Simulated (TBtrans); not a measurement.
# Electron transmission: alkanediamine-2 between two Li chains

The transmission of alkanediamine-2 between two Li chains, at zero bias (PBE in SIESTA and TBtrans, DZP basis). The grey steps count the channels that the perfect lead has open at each energy, the most that could pass. Both spins are treated alike.

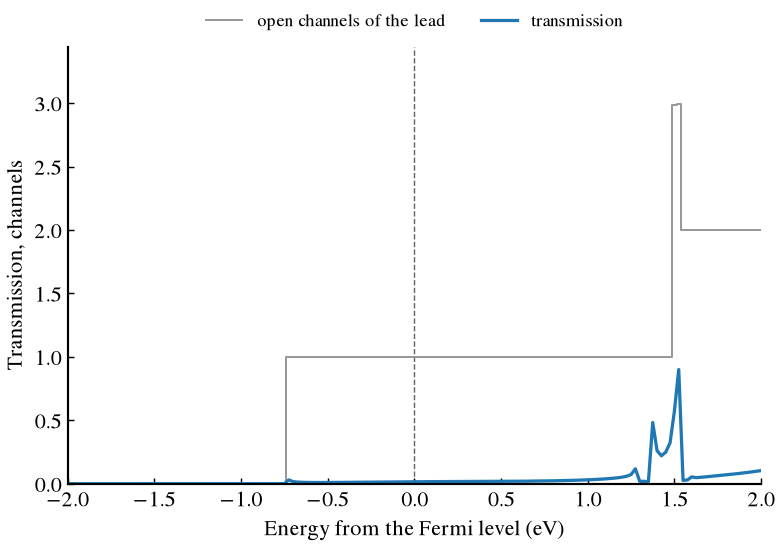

At the Fermi level the lead offers one channel for each spin, of which 0.0156 gets through. That makes a conductance of 0.0156 G₀ (G₀ = 2e²/h). Within this window the smallest share passes near −0.6 eV: 0.0094 of one channel. Semilocal functionals put molecular levels too close to the Fermi level, which as a rule makes such conductances too large.

Unless a measurement is named, the values are calculated.

Measured cost: 0.78 s on 4 MPI ranks of Arm Neoverse V1, shared host (TBtrans, transmission, PBE, Li5H4CN, 22 atoms, k-mesh 1×1×2, basis DZP, transverse mesh 1×1). The earlier runs whose files it reads are not counted.
